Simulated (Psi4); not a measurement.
# CH5BOSi (SMILES B[SiH2]C=O) at CAM-B3LYP/def2-SVPD

What is the energy change on altering one bond length of CH5BOSi at CAM-B3LYP/def2-SVPD? 

Program for the calculation: Psi4 1.11.

## (1) The molecule

The species is CH5BOSi (9 atoms), meant as a singlet with charge 0. As SMILES, `B[SiH2]C=O`. The shape is that of a PBE0-D4/def2-TZVP optimisation. This is one conformer, not always the lowest.

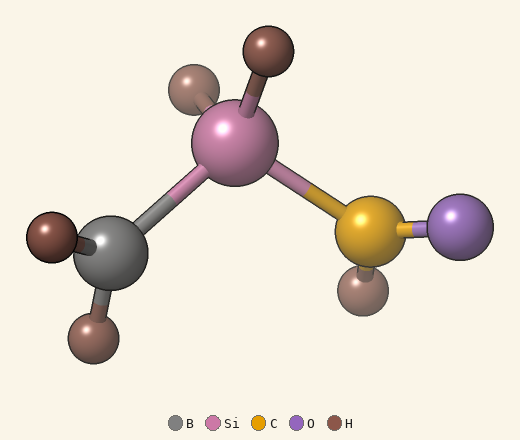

Viewed from a chosen angle; boron grey, silicon pink, carbon amber, oxygen purple, hydrogen brown.

## (2) A single-point energy at CAM-B3LYP/def2-SVPD

input.inp

```
memory 1600 mb

molecule system {
  B     -0.950100     0.850000    -1.073100
  Si     0.610800    -0.206000    -0.386500
  C      0.330600    -0.553700     1.494500
  O      1.022800    -0.098400     2.365800
  H     -2.057600     0.518200    -0.767000
  H     -0.828800     1.799400    -1.786900
  H      1.958100     0.387600    -0.570700
  H      0.542000    -1.540900    -1.055900
  H     -0.539200    -1.202400     1.762900
  symmetry c1
}

set globals {
  basis                def2-SVPD
  puream               true
  scf_type             pk
  dft_radial_points    99
  dft_spherical_points 590
}

e_tot = energy("cam-b3lyp")
```

The run is started by

```console
$ psi4 input.inp input.out -n 1
```

input.out:

```text
[...]
  Running in c1 symmetry.
[...]
  Nuclear repulsion =  133.931017733936073
[...]
  Multiplicity = 1
[...]
  Nalpha       = 19
  Nbeta        = 19
[...]
    Number of basis functions: 127
[...]
   @RKS iter   1:  -430.23020700845728   -7.93213e-01   4.05369e-03 ADIIS/DIIS
[...]
   @RKS iter   9:  -430.35380191050967   -3.49318e-08   2.67259e-07 DIIS
[...]
    Orbital Energies [Eh]
    ---------------------
    Doubly Occupied:
       1A    -66.194466     2A    -19.235770     3A    -10.355276
       4A     -6.869300     5A     -5.363940     6A     -3.726567
       7A     -3.726077     8A     -3.724897     9A     -1.137440
      10A     -0.707029    11A     -0.628306    12A     -0.571726
      13A     -0.535650    14A     -0.491371    15A     -0.479021
      16A     -0.445964    17A     -0.413858    18A     -0.378251
      19A     -0.311553
[...]
  @RKS Final Energy:  -430.35380191050967
   => Energetics <=
    Nuclear Repulsion Energy =            133.9310177339360735
    One-Electron Energy =                -857.2182268553912081
    Two-Electron Energy =                 323.1440612190158390
    DFT Exchange-Correlation Energy =     -30.2106540080704065
    Empirical Dispersion Energy =           0.0000000000000000
    VV10 Nonlocal Energy =                  0.0000000000000000
    Total Energy =                       -430.3538019105096737
[...]
 Multipole Moments:
 ------------------------------------------------------------------------------------
     Multipole            Electronic (a.u.)      Nuclear  (a.u.)        Total (a.u.)
 ------------------------------------------------------------------------------------
 L = 1.  Multiply by 2.5417464519 to convert [e a0] to [Debye]
 Dipole X            :          0.7263162           -1.3020033           -0.5756871
 Dipole Y            :          0.4144876           -0.6078759           -0.1933883
 Dipole Z            :          2.0182471           -2.8435940           -0.8253469
 Magnitude           :                                                    1.0247010
[...]
```

Run time: 20 s. Hardware: 1 thread of AMD EPYC 9R45 (Zen 5), shared host; peak memory 1.1 GiB.

## (3) The distorted shape

input.dat

```
memory 1.6 GB

molecule molecule1 {
  B     -1.503861     0.485759    -1.770142
  Si     0.057039    -0.570241    -1.083542
  C     -0.223161    -0.917941     0.797458
  O      1.022800    -0.098400     2.365800
  H     -2.611361     0.153959    -1.464042
  H     -1.382561     1.435159    -2.483942
  H      1.404339     0.023359    -1.267742
  H     -0.011761    -1.905141    -1.752942
  H     -1.092961    -1.566641     1.065858
  symmetry c1
}

set globals {
  puream               true
  scf_type             pk
  dft_radial_points    99
  dft_spherical_points 590
}

result, w = energy("cam-b3lyp/def2-SVPD", return_wfn=True)
print_variables()
```

The run is started by

```console
$ psi4 input.dat output.dat -n 1
```

output.dat:

```text
[...]
  Running in c1 symmetry.
[...]
  Nuclear repulsion =  117.493166758103271
[...]
  Multiplicity = 1
[...]
  Nalpha       = 19
  Nbeta        = 19
[...]
    Number of basis functions: 127
[...]
   @RKS iter   1:  -429.60955950497299   -9.83269e-01   7.08067e-03 DIIS/ADIIS
[...]
   @RKS iter  18:  -430.06142651400449   -9.66185e-08   7.42549e-07 DIIS
[...]
    Orbital Energies [Eh]
    ---------------------
    Doubly Occupied:
       1A    -66.229831     2A    -19.235051     3A    -10.411954
       4A     -6.896283     5A     -5.397565     6A     -3.760876
       7A     -3.759502     8A     -3.758364     9A     -0.900640
      10A     -0.774268    11A     -0.653027    12A     -0.582537
      13A     -0.482933    14A     -0.470966    15A     -0.432620
      16A     -0.411674    17A     -0.370959    18A     -0.323476
      19A     -0.321271
[...]
  @RKS Final Energy:  -430.06142651400449
   => Energetics <=
    Nuclear Repulsion Energy =            117.4931667581032713
    One-Electron Energy =                -824.1685114136673747
    Two-Electron Energy =                 306.5703459360685201
    DFT Exchange-Correlation Energy =     -29.9564277945089010
    Empirical Dispersion Energy =           0.0000000000000000
    VV10 Nonlocal Energy =                  0.0000000000000000
    Total Energy =                       -430.0614265140044949
[...]
 Multipole Moments:
 ------------------------------------------------------------------------------------
     Multipole            Electronic (a.u.)      Nuclear  (a.u.)        Total (a.u.)
 ------------------------------------------------------------------------------------
 L = 1.  Multiply by 2.5417464519 to convert [e a0] to [Debye]
 Dipole X            :          0.4762272           -1.7618000           -1.2855727
 Dipole Y            :          0.4037058           -0.9103111           -0.5066052
 Dipole Z            :          1.3519923           -3.4223592           -2.0703669
 Magnitude           :                                                    2.4891294
[...]
```

Run time: 32 s. Hardware: 1 thread of AMD EPYC 9R45 (Zen 5), shared host; peak memory 1.1 GiB.

## (4) Summary of results

Level: CAM-B3LYP/def2-SVPD.

```
                                                         quantity          value
                                        first shape: total energy  -430.35380 Eh
                                       first shape: dipole moment         2.60 D
                                         first shape: HOMO energy       -8.48 eV
                                         first shape: LUMO energy       -1.71 eV
                                       first shape: HOMO–LUMO gap        6.77 eV
                                    distorted shape: total energy  -430.06143 Eh
                                   distorted shape: dipole moment         6.33 D
                                     distorted shape: HOMO energy       -8.74 eV
                                     distorted shape: LUMO energy       -3.63 eV
                                   distorted shape: HOMO–LUMO gap        5.11 eV
energy change with the C3–O4 bond stretched from 1.202 to 2.164 Å       7.956 eV
```

In words: With the C3–O4 bond stretched from 1.202 to 2.164 Å the energy rises by 7.96 eV (768 kJ/mol). The first shape isn't relaxed at this level, so the change isn't measured from a minimum. A restricted reference can't describe the breaking bond well at this length.
